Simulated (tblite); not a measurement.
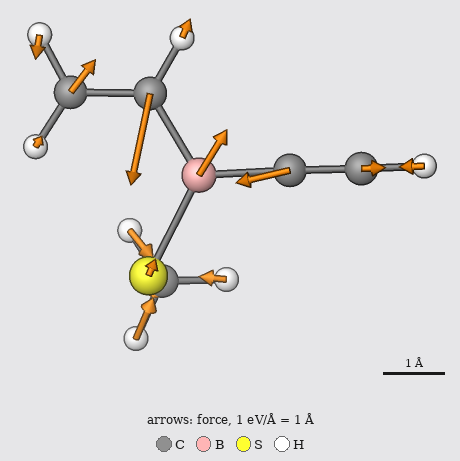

Starting geometry of C5H7BS with the computed forces as orange arrows. A ball-and-stick model, seen at a tilt.

Level of theory: GFN2-xTB geometry optimisation, gas phase in tblite. 

**What follows when this structure is relaxed?**

It isn't relaxed: the largest force vector, on a C atom, is 1.58 eV/Å. The final displacements have little in common with the starting forces (cosine between the two patterns 0.14). Over 138 geometry steps the energy falls by 15.7 kcal/mol. The largest move after the best rigid fit is that of an H atom, 1.99 Å. Largest moves by element: H 1.99 Å, S 1.44 Å, C 0.76 Å, B 0.63 Å. Some distances before and after: B–S 1.881 → 1.786 Å, B–C 1.588 → 1.554 Å, B–C 1.534 → 1.508 Å, C–H 1.110 → 1.085 Å. Among the angles between lasting bonds that change: B–S–C 94.1° → 103.2°, C–C–H 119.2° → 122.7°, B–C–C 121.8° → 124.7°. Among other motions, groups turn about B–S by about 90°.

Time and hardware: the GFN2-xTB geometry optimisation behind this (14 atoms in its input) took 2.5 s of wall time on one thread of Intel Xeon at 2.5 GHz, with a peak memory of 0.18 GiB. The host was shared, so the time is rough.
